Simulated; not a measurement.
# Molecular dynamics of CH₆Si (part 1 of 3)

The run: molecular dynamics of CH₆Si. Method and program: RKS PBE0-D4/def2-SVP.

It belongs to a series of runs on one base structure; here: dynamics from the highest image of the converged band. Figures and captions count atoms from 1; the log counts them from 0 in places.

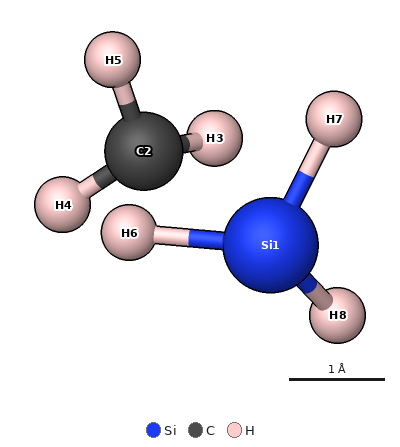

The structure as given in the input (ball-and-stick view, seen at a tilt; atoms are numbered from 1 in the order of the input).

**Summary**

| quantity | value |
| --- | --- |
| outcome | finished |
| mean temperature over the second half | 1852 K |
| trajectory | 200 steps, 100 fs |
| ensemble | nve |
| temperature in the input | 100.0 K |
| time step | 0.5 fs |
| potential energy (last step) | −9003.1821 eV |
| mean-field energy (last step) | −9003.0954 eV |
| largest force (length of the vector) (last step) | 2.358 eV/Å |
| hardware | 1 thread of Arm Neoverse V1, 24 GiB of memory available, shared host |
| wall time | 4.6 min |
| peak memory | 0.11 GiB |

**Notes**

So short a trajectory is not equilibrated.

**Input file**
```yaml
crystal:
  periodic: [false, false, false]
  atoms:
    - { symbol: Si, position_ang: [0.268958, 0.013164, -0.455239] }
    - { symbol: C, position_ang: [0.999138, -0.003134, 1.669615] }
    - { symbol: H, position_ang: [0.066522, -0.319878, 2.148864] }
    - { symbol: H, position_ang: [1.803434, -0.698247, 1.948997] }
    - { symbol: H, position_ang: [1.263752, 1.022358, 1.953702] }
    - { symbol: H, position_ang: [1.598027, -0.037553, 0.279725] }
    - { symbol: H, position_ang: [-0.533509, 1.224999, -0.098673] }
    - { symbol: H, position_ang: [-0.56372, -1.201711, -0.184892] }
basis:
  gaussian: { orbitals: def2-SVP }
hamiltonian:
  xc: pbe0
  dispersion: d4
md:
  timestep: 0.5
  n_steps: 200
  ensemble: nve
  temperature: 100.0
  initial_velocities: maxwell_boltzmann
  seed: 3257
```

Run as:
```bash
dft run input.yaml --threads 1 --pin off --max-ram 2048MiB --backend cpu --events-out ev --progress --plain --runs-dir out
```

**Log**
```
Engine: dft, aarch64-unknown-linux-gnu
Functional definition: PBE0
  parameter a = 0.25
  parameter kappa = 0.804
  parameter beta = 0.06672455060314922
  exchange = (1 - a)*pbe_x(kappa = kappa, mu = beta*pi^2/3) + a*exact_x
  correlation = pbe_c(beta = beta)
670 factors; integrals over basis functions are off by at most 3.4e-4 eV
mean field evaluation 1: about -8996.7314 eV, gradient 4.1e1 eV
mean field evaluation 2: about -8990.1792 eV, gradient 5.8e1 eV
mean field evaluation 4: about -9001.2492 eV, gradient 2.6e0 eV
mean field evaluation 8: about -9001.2761 eV, gradient 8.3e-2 eV
mean field -9001.27614134 eV, -330.7907969100 hartree, gradient 1.6e-5 eV, S^2 0.000000; 0 other end points of the search recorded, 0 dependent functions left out
the calculation of the forces begins
reference -9001.27616524 eV, -330.7907977885 hartree; 13, 13 occupied and 49, 49 virtual orbitals, 670 factors
md step     0: t =     0.00 fs  T =   100.0 K  F+E_penalty+E_count = -9001.36225120 eV  E_kin = 0.077556 eV  conserved = -9001.28469520 eV  (23 SCF iters)
these checks for a lower state are left out or cut short: starts, cluster_reference, orbital_swaps, neighbouring_geometries, increment
670 factors; integrals over basis functions are off by at most 3.4e-4 eV
mean field evaluation 16: about -9001.2743 eV, gradient 4.2e-1 eV
mean field -9001.27372148 eV, -330.7907079821 hartree, gradient 1.1e-5 eV, S^2 0.000000; 0 other end points of the search recorded, 0 dependent functions left out
the calculation of the forces begins
reference -9001.27374537 eV, -330.7907088600 hartree; 13, 13 occupied and 49, 49 virtual orbitals, 670 factors
md step     1: t =     0.50 fs  T =    97.0 K  F+E_penalty+E_count = -9001.35984574 eV  E_kin = 0.075212 eV  conserved = -9001.28463326 eV  (22 SCF iters)
[... from here on the SCF iterations and repeated set-up lines of each step are left out, up to the last step ...]
md step     2: t =     1.00 fs  T =    89.3 K  F+E_penalty+E_count = -9001.35375160 eV  E_kin = 0.069239 eV  conserved = -9001.28451233 eV  (23 SCF iters)
md step     3: t =     1.50 fs  T =    79.2 K  F+E_penalty+E_count = -9001.34581278 eV  E_kin = 0.061439 eV  conserved = -9001.28437385 eV  (21 SCF iters)
md step     4: t =     2.00 fs  T =    69.5 K  F+E_penalty+E_count = -9001.33817819 eV  E_kin = 0.053921 eV  conserved = -9001.28425720 eV  (21 SCF iters)
md step     5: t =     2.50 fs  T =    62.5 K  F+E_penalty+E_count = -9001.33267507 eV  E_kin = 0.048484 eV  conserved = -9001.28419097 eV  (21 SCF iters)
md step     6: t =     3.00 fs  T =    59.5 K  F+E_penalty+E_count = -9001.33034609 eV  E_kin = 0.046157 eV  conserved = -9001.28418898 eV  (20 SCF iters)
md step     7: t =     3.50 fs  T =    60.6 K  F+E_penalty+E_count = -9001.33122416 eV  E_kin = 0.046975 eV  conserved = -9001.28424897 eV  (21 SCF iters)
md step     8: t =     4.00 fs  T =    64.5 K  F+E_penalty+E_count = -9001.33436739 eV  E_kin = 0.050014 eV  conserved = -9001.28435370 eV  (21 SCF iters)
md step     9: t =     4.50 fs  T =    69.2 K  F+E_penalty+E_count = -9001.33813887 eV  E_kin = 0.053665 eV  conserved = -9001.28447343 eV  (21 SCF iters)
md step    10: t =     5.00 fs  T =    72.4 K  F+E_penalty+E_count = -9001.34068730 eV  E_kin = 0.056117 eV  conserved = -9001.28457051 eV  (23 SCF iters)
md step    11: t =     5.50 fs  T =    72.1 K  F+E_penalty+E_count = -9001.34054634 eV  E_kin = 0.055939 eV  conserved = -9001.28460767 eV  (23 SCF iters)
md step    12: t =     6.00 fs  T =    67.9 K  F+E_penalty+E_count = -9001.33721281 eV  E_kin = 0.052652 eV  conserved = -9001.28456100 eV  (23 SCF iters)
md step    13: t =     6.50 fs  T =    60.7 K  F+E_penalty+E_count = -9001.33149864 eV  E_kin = 0.047064 eV  conserved = -9001.28443468 eV  (23 SCF iters)
md step    14: t =     7.00 fs  T =    53.1 K  F+E_penalty+E_count = -9001.32543672 eV  E_kin = 0.041168 eV  conserved = -9001.28426871 eV  (21 SCF iters)
md step    15: t =     7.50 fs  T =    48.4 K  F+E_penalty+E_count = -9001.32164186 eV  E_kin = 0.037513 eV  conserved = -9001.28412848 eV  (21 SCF iters)
md step    16: t =     8.00 fs  T =    49.3 K  F+E_penalty+E_count = -9001.32230235 eV  E_kin = 0.038229 eV  conserved = -9001.28407376 eV  (20 SCF iters)
md step    17: t =     8.50 fs  T =    56.9 K  F+E_penalty+E_count = -9001.32826858 eV  E_kin = 0.044142 eV  conserved = -9001.28412614 eV  (20 SCF iters)
md step    18: t =     9.00 fs  T =    70.3 K  F+E_penalty+E_count = -9001.33874166 eV  E_kin = 0.054489 eV  conserved = -9001.28425276 eV  (22 SCF iters)
md step    19: t =     9.50 fs  T =    86.9 K  F+E_penalty+E_count = -9001.35176737 eV  E_kin = 0.067380 eV  conserved = -9001.28438695 eV  (22 SCF iters)
md step    20: t =    10.00 fs  T =   104.2 K  F+E_penalty+E_count = -9001.36525375 eV  E_kin = 0.080790 eV  conserved = -9001.28446414 eV  (22 SCF iters)
md step    21: t =    10.50 fs  T =   120.6 K  F+E_penalty+E_count = -9001.37797156 eV  E_kin = 0.093522 eV  conserved = -9001.28444996 eV  (23 SCF iters)
md step    22: t =    11.00 fs  T =   136.4 K  F+E_penalty+E_count = -9001.39009797 eV  E_kin = 0.105748 eV  conserved = -9001.28434962 eV  (22 SCF iters)
md step    23: t =    11.50 fs  T =   153.4 K  F+E_penalty+E_count = -9001.40316848 eV  E_kin = 0.118973 eV  conserved = -9001.28419565 eV  (22 SCF iters)
md step    24: t =    12.00 fs  T =   174.8 K  F+E_penalty+E_count = -9001.41959144 eV  E_kin = 0.135561 eV  conserved = -9001.28403011 eV  (22 SCF iters)
md step    25: t =    12.50 fs  T =   203.8 K  F+E_penalty+E_count = -9001.44198900 eV  E_kin = 0.158097 eV  conserved = -9001.28389201 eV  (22 SCF iters)
md step    26: t =    13.00 fs  T =   243.4 K  F+E_penalty+E_count = -9001.47259137 eV  E_kin = 0.188786 eV  conserved = -9001.28380573 eV  (22 SCF iters)
md step    27: t =    13.50 fs  T =   295.3 K  F+E_penalty+E_count = -9001.51283923 eV  E_kin = 0.229059 eV  conserved = -9001.28377984 eV  (22 SCF iters)
md step    28: t =    14.00 fs  T =   360.3 K  F+E_penalty+E_count = -9001.56324223 eV  E_kin = 0.279434 eV  conserved = -9001.28380804 eV  (22 SCF iters)
md step    29: t =    14.50 fs  T =   437.9 K  F+E_penalty+E_count = -9001.62348353 eV  E_kin = 0.339612 eV  conserved = -9001.28387184 eV  (22 SCF iters)
md step    30: t =    15.00 fs  T =   527.1 K  F+E_penalty+E_count = -9001.69272362 eV  E_kin = 0.408779 eV  conserved = -9001.28394501 eV  (22 SCF iters, 3 dispersion substeps)
md step    31: t =    15.50 fs  T =   626.7 K  F+E_penalty+E_count = -9001.77003580 eV  E_kin = 0.486038 eV  conserved = -9001.28399731 eV  (22 SCF iters, 3 dispersion substeps)
md step    32: t =    16.00 fs  T =   736.1 K  F+E_penalty+E_count = -9001.85488977 eV  E_kin = 0.570886 eV  conserved = -9001.28400334 eV  (21 SCF iters, 3 dispersion substeps)
md step    33: t =    16.50 fs  T =   855.6 K  F+E_penalty+E_count = -9001.94755435 eV  E_kin = 0.663601 eV  conserved = -9001.28395339 eV  (21 SCF iters, 3 dispersion substeps)
md step    34: t =    17.00 fs  T =   986.9 K  F+E_penalty+E_count = -9002.04924328 eV  E_kin = 0.765378 eV  conserved = -9001.28386547 eV  (21 SCF iters, 3 dispersion substeps)
md step    35: t =    17.50 fs  T =  1132.1 K  F+E_penalty+E_count = -9002.16182656 eV  E_kin = 0.878036 eV  conserved = -9001.28379015 eV  (21 SCF iters, 3 dispersion substeps)
md step    36: t =    18.00 fs  T =  1293.6 K  F+E_penalty+E_count = -9002.28705299 eV  E_kin = 1.003255 eV  conserved = -9001.28379761 eV  (21 SCF iters, 3 dispersion substeps)
md step    37: t =    18.50 fs  T =  1471.9 K  F+E_penalty+E_count = -9002.42549220 eV  E_kin = 1.141545 eV  conserved = -9001.28394765 eV  (21 SCF iters, 3 dispersion substeps)
md step    38: t =    19.00 fs  T =  1665.1 K  F+E_penalty+E_count = -9002.57565053 eV  E_kin = 1.291395 eV  conserved = -9001.28425579 eV  (21 SCF iters, 3 dispersion substeps)
md step    39: t =    19.50 fs  T =  1868.4 K  F+E_penalty+E_count = -9002.73373651 eV  E_kin = 1.449052 eV  conserved = -9001.28468463 eV  (21 SCF iters, 3 dispersion substeps)
md step    40: t =    20.00 fs  T =  2074.7 K  F+E_penalty+E_count = -9002.89422586 eV  E_kin = 1.609065 eV  conserved = -9001.28516089 eV  (21 SCF iters, 3 dispersion substeps)
md step    41: t =    20.50 fs  T =  2276.2 K  F+E_penalty+E_count = -9003.05095579 eV  E_kin = 1.765346 eV  conserved = -9001.28560940 eV  (21 SCF iters, 3 dispersion substeps)
md step    42: t =    21.00 fs  T =  2465.7 K  F+E_penalty+E_count = -9003.19824447 eV  E_kin = 1.912264 eV  conserved = -9001.28598025 eV  (21 SCF iters, 3 dispersion substeps)
md step    43: t =    21.50 fs  T =  2637.3 K  F+E_penalty+E_count = -9003.33162870 eV  E_kin = 2.045371 eV  conserved = -9001.28625778 eV  (22 SCF iters, 3 dispersion substeps)
md step    44: t =    22.00 fs  T =  2787.2 K  F+E_penalty+E_count = -9003.44807597 eV  E_kin = 2.161623 eV  conserved = -9001.28645279 eV  (21 SCF iters, 3 dispersion substeps)
md step    45: t =    22.50 fs  T =  2913.0 K  F+E_penalty+E_count = -9003.54578785 eV  E_kin = 2.259201 eV  conserved = -9001.28658726 eV  (21 SCF iters, 3 dispersion substeps)
md step    46: t =    23.00 fs  T =  3013.5 K  F+E_penalty+E_count = -9003.62382162 eV  E_kin = 2.337139 eV  conserved = -9001.28668266 eV  (20 SCF iters, 3 dispersion substeps)
md step    47: t =    23.50 fs  T =  3088.0 K  F+E_penalty+E_count = -9003.68171104 eV  E_kin = 2.394955 eV  conserved = -9001.28675605 eV  (21 SCF iters, 3 dispersion substeps)
md step    48: t =    24.00 fs  T =  3136.3 K  F+E_penalty+E_count = -9003.71918824 eV  E_kin = 2.432376 eV  conserved = -9001.28681271 eV  (20 SCF iters, 3 dispersion substeps)
md step    49: t =    24.50 fs  T =  3158.0 K  F+E_penalty+E_count = -9003.73606918 eV  E_kin = 2.449217 eV  conserved = -9001.28685249 eV  (21 SCF iters, 3 dispersion substeps)
md step    50: t =    25.00 fs  T =  3153.1 K  F+E_penalty+E_count = -9003.73226358 eV  E_kin = 2.445395 eV  conserved = -9001.28686880 eV  (21 SCF iters, 3 dispersion substeps)
md step    51: t =    25.50 fs  T =  3121.7 K  F+E_penalty+E_count = -9003.70789477 eV  E_kin = 2.421044 eV  conserved = -9001.28685090 eV  (21 SCF iters, 3 dispersion substeps)
md step    52: t =    26.00 fs  T =  3064.5 K  F+E_penalty+E_count = -9003.66350510 eV  E_kin = 2.376722 eV  conserved = -9001.28678345 eV  (22 SCF iters, 3 dispersion substeps)
md step    53: t =    26.50 fs  T =  2983.2 K  F+E_penalty+E_count = -9003.60031975 eV  E_kin = 2.313666 eV  conserved = -9001.28665340 eV  (22 SCF iters, 3 dispersion substeps)
md step    54: t =    27.00 fs  T =  2880.5 K  F+E_penalty+E_count = -9003.52048331 eV  E_kin = 2.234028 eV  conserved = -9001.28645506 eV  (22 SCF iters, 3 dispersion substeps)
md step    55: t =    27.50 fs  T =  2760.5 K  F+E_penalty+E_count = -9003.42715047 eV  E_kin = 2.140949 eV  conserved = -9001.28620137 eV  (21 SCF iters, 3 dispersion substeps)
md step    56: t =    28.00 fs  T =  2628.2 K  F+E_penalty+E_count = -9003.32427650 eV  E_kin = 2.038347 eV  conserved = -9001.28592977 eV  (21 SCF iters, 3 dispersion substeps)
md step    57: t =    28.50 fs  T =  2489.0 K  F+E_penalty+E_count = -9003.21603585 eV  E_kin = 1.930341 eV  conserved = -9001.28569496 eV  (21 SCF iters, 3 dispersion substeps)
md step    58: t =    29.00 fs  T =  2347.3 K  F+E_penalty+E_count = -9003.10599659 eV  E_kin = 1.820452 eV  conserved = -9001.28554503 eV  (21 SCF iters, 3 dispersion substeps)
md step    59: t =    29.50 fs  T =  2206.0 K  F+E_penalty+E_count = -9002.99640503 eV  E_kin = 1.710909 eV  conserved = -9001.28549644 eV  (21 SCF iters, 3 dispersion substeps)
md step    60: t =    30.00 fs  T =  2066.2 K  F+E_penalty+E_count = -9002.88796901 eV  E_kin = 1.602447 eV  conserved = -9001.28552156 eV  (21 SCF iters, 3 dispersion substeps)
md step    61: t =    30.50 fs  T =  1927.3 K  F+E_penalty+E_count = -9002.78030399 eV  E_kin = 1.494743 eV  conserved = -9001.28556144 eV  (21 SCF iters, 3 dispersion substeps)
md step    62: t =    31.00 fs  T =  1788.7 K  F+E_penalty+E_count = -9002.67283135 eV  E_kin = 1.387273 eV  conserved = -9001.28555792 eV  (21 SCF iters, 3 dispersion substeps)
md step    63: t =    31.50 fs  T =  1650.7 K  F+E_penalty+E_count = -9002.56567608 eV  E_kin = 1.280201 eV  conserved = -9001.28547479 eV  (21 SCF iters, 3 dispersion substeps)
md step    64: t =    32.00 fs  T =  1514.9 K  F+E_penalty+E_count = -9002.46021167 eV  E_kin = 1.174903 eV  conserved = -9001.28530870 eV  (22 SCF iters, 3 dispersion substeps)
md step    65: t =    32.50 fs  T =  1384.9 K  F+E_penalty+E_count = -9002.35913395 eV  E_kin = 1.074053 eV  conserved = -9001.28508057 eV  (21 SCF iters, 3 dispersion substeps)
md step    66: t =    33.00 fs  T =  1265.3 K  F+E_penalty+E_count = -9002.26617293 eV  E_kin = 0.981350 eV  conserved = -9001.28482323 eV  (22 SCF iters, 3 dispersion substeps)
md step    67: t =    33.50 fs  T =  1161.8 K  F+E_penalty+E_count = -9002.18562190 eV  E_kin = 0.901053 eV  conserved = -9001.28456851 eV  (22 SCF iters, 3 dispersion substeps)
md step    68: t =    34.00 fs  T =  1079.9 K  F+E_penalty+E_count = -9002.12184753 eV  E_kin = 0.837506 eV  conserved = -9001.28434189 eV  (22 SCF iters, 3 dispersion substeps)
md step    69: t =    34.50 fs  T =  1024.7 K  F+E_penalty+E_count = -9002.07887965 eV  E_kin = 0.794718 eV  conserved = -9001.28416174 eV  (22 SCF iters, 3 dispersion substeps)
md step    70: t =    35.00 fs  T =  1000.7 K  F+E_penalty+E_count = -9002.06011757 eV  E_kin = 0.776080 eV  conserved = -9001.28403765 eV  (22 SCF iters, 3 dispersion substeps)
md step    71: t =    35.50 fs  T =  1011.1 K  F+E_penalty+E_count = -9002.06817001 eV  E_kin = 0.784202 eV  conserved = -9001.28396780 eV  (22 SCF iters, 3 dispersion substeps)
md step    72: t =    36.00 fs  T =  1058.5 K  F+E_penalty+E_count = -9002.10484464 eV  E_kin = 0.820901 eV  conserved = -9001.28394369 eV  (22 SCF iters, 3 dispersion substeps)
md step    73: t =    36.50 fs  T =  1144.1 K  F+E_penalty+E_count = -9002.17123999 eV  E_kin = 0.887285 eV  conserved = -9001.28395545 eV  (21 SCF iters, 3 dispersion substeps)
md step    74: t =    37.00 fs  T =  1268.5 K  F+E_penalty+E_count = -9002.26781066 eV  E_kin = 0.983799 eV  conserved = -9001.28401139 eV  (21 SCF iters, 3 dispersion substeps)
md step    75: t =    37.50 fs  T =  1431.2 K  F+E_penalty+E_count = -9002.39414574 eV  E_kin = 1.109990 eV  conserved = -9001.28415572 eV  (21 SCF iters, 3 dispersion substeps)
md step    76: t =    38.00 fs  T =  1629.5 K  F+E_penalty+E_count = -9002.54823893 eV  E_kin = 1.263773 eV  conserved = -9001.28446567 eV  (21 SCF iters, 3 dispersion substeps)
md step    77: t =    38.50 fs  T =  1857.1 K  F+E_penalty+E_count = -9002.72533771 eV  E_kin = 1.440324 eV  conserved = -9001.28501387 eV  (21 SCF iters, 3 dispersion substeps)
md step    78: t =    39.00 fs  T =  2103.1 K  F+E_penalty+E_count = -9002.91693316 eV  E_kin = 1.631119 eV  conserved = -9001.28581433 eV  (21 SCF iters, 3 dispersion substeps)
md step    79: t =    39.50 fs  T =  2351.7 K  F+E_penalty+E_count = -9003.11067607 eV  E_kin = 1.823894 eV  conserved = -9001.28678197 eV  (21 SCF iters, 3 dispersion substeps)
md step    80: t =    40.00 fs  T =  2583.9 K  F+E_penalty+E_count = -9003.29171858 eV  E_kin = 2.003968 eV  conserved = -9001.28775090 eV  (21 SCF iters, 3 dispersion substeps)
md step    81: t =    40.50 fs  T =  2780.8 K  F+E_penalty+E_count = -9003.44522863 eV  E_kin = 2.156696 eV  conserved = -9001.28853306 eV  (21 SCF iters, 3 dispersion substeps)
md step    82: t =    41.00 fs  T =  2927.2 K  F+E_penalty+E_count = -9003.55921265 eV  E_kin = 2.270228 eV  conserved = -9001.28898503 eV  (21 SCF iters, 3 dispersion substeps)
md step    83: t =    41.50 fs  T =  3014.1 K  F+E_penalty+E_count = -9003.62666692 eV  E_kin = 2.337615 eV  conserved = -9001.28905159 eV  (21 SCF iters, 3 dispersion substeps)
md step    84: t =    42.00 fs  T =  3039.9 K  F+E_penalty+E_count = -9003.64643175 eV  E_kin = 2.357663 eV  conserved = -9001.28876846 eV  (22 SCF iters, 3 dispersion substeps)
md step    85: t =    42.50 fs  T =  3010.0 K  F+E_penalty+E_count = -9003.62267855 eV  E_kin = 2.334439 eV  conserved = -9001.28823991 eV  (21 SCF iters, 3 dispersion substeps)
md step    86: t =    43.00 fs  T =  2934.4 K  F+E_penalty+E_count = -9003.56338441 eV  E_kin = 2.275792 eV  conserved = -9001.28759288 eV  (22 SCF iters, 3 dispersion substeps)
md step    87: t =    43.50 fs  T =  2825.6 K  F+E_penalty+E_count = -9003.47838919 eV  E_kin = 2.191446 eV  conserved = -9001.28694333 eV  (21 SCF iters, 3 dispersion substeps)
md step    88: t =    44.00 fs  T =  2696.4 K  F+E_penalty+E_count = -9003.37757731 eV  E_kin = 2.091205 eV  conserved = -9001.28637222 eV  (21 SCF iters, 3 dispersion substeps)
md step    89: t =    44.50 fs  T =  2557.7 K  F+E_penalty+E_count = -9003.26959116 eV  E_kin = 1.983670 eV  conserved = -9001.28592094 eV  (22 SCF iters, 3 dispersion substeps)
md step    90: t =    45.00 fs  T =  2418.4 K  F+E_penalty+E_count = -9003.16119370 eV  E_kin = 1.875593 eV  conserved = -9001.28560033 eV  (22 SCF iters, 3 dispersion substeps)
md step    91: t =    45.50 fs  T =  2284.4 K  F+E_penalty+E_count = -9003.05710902 eV  E_kin = 1.771708 eV  conserved = -9001.28540106 eV  (22 SCF iters, 3 dispersion substeps)
md step    92: t =    46.00 fs  T =  2159.5 K  F+E_penalty+E_count = -9002.96014001 eV  E_kin = 1.674840 eV  conserved = -9001.28530030 eV  (22 SCF iters, 3 dispersion substeps)
md step    93: t =    46.50 fs  T =  2045.3 K  F+E_penalty+E_count = -9002.87149140 eV  E_kin = 1.586224 eV  conserved = -9001.28526772 eV  (22 SCF iters, 3 dispersion substeps)
md step    94: t =    47.00 fs  T =  1941.8 K  F+E_penalty+E_count = -9002.79125233 eV  E_kin = 1.505983 eV  conserved = -9001.28526932 eV  (22 SCF iters, 3 dispersion substeps)
md step    95: t =    47.50 fs  T =  1848.6 K  F+E_penalty+E_count = -9002.71896226 eV  E_kin = 1.433690 eV  conserved = -9001.28527222 eV  (22 SCF iters, 3 dispersion substeps)
md step    96: t =    48.00 fs  T =  1765.1 K  F+E_penalty+E_count = -9002.65416893 eV  E_kin = 1.368918 eV  conserved = -9001.28525110 eV  (22 SCF iters, 3 dispersion substeps)
md step    97: t =    48.50 fs  T =  1691.2 K  F+E_penalty+E_count = -9002.59686118 eV  E_kin = 1.311663 eV  conserved = -9001.28519819 eV  (22 SCF iters, 3 dispersion substeps)
md step    98: t =    49.00 fs  T =  1627.8 K  F+E_penalty+E_count = -9002.54760107 eV  E_kin = 1.262470 eV  conserved = -9001.28513103 eV  (22 SCF iters, 3 dispersion substeps)
md step    99: t =    49.50 fs  T =  1575.8 K  F+E_penalty+E_count = -9002.50721875 eV  E_kin = 1.222131 eV  conserved = -9001.28508739 eV  (22 SCF iters, 3 dispersion substeps)
md step   100: t =    50.00 fs  T =  1535.8 K  F+E_penalty+E_count = -9002.47617629 eV  E_kin = 1.191067 eV  conserved = -9001.28510926 eV  (22 SCF iters, 3 dispersion substeps)
md step   101: t =    50.50 fs  T =  1506.9 K  F+E_penalty+E_count = -9002.45394123 eV  E_kin = 1.168719 eV  conserved = -9001.28522241 eV  (21 SCF iters, 3 dispersion substeps)
```
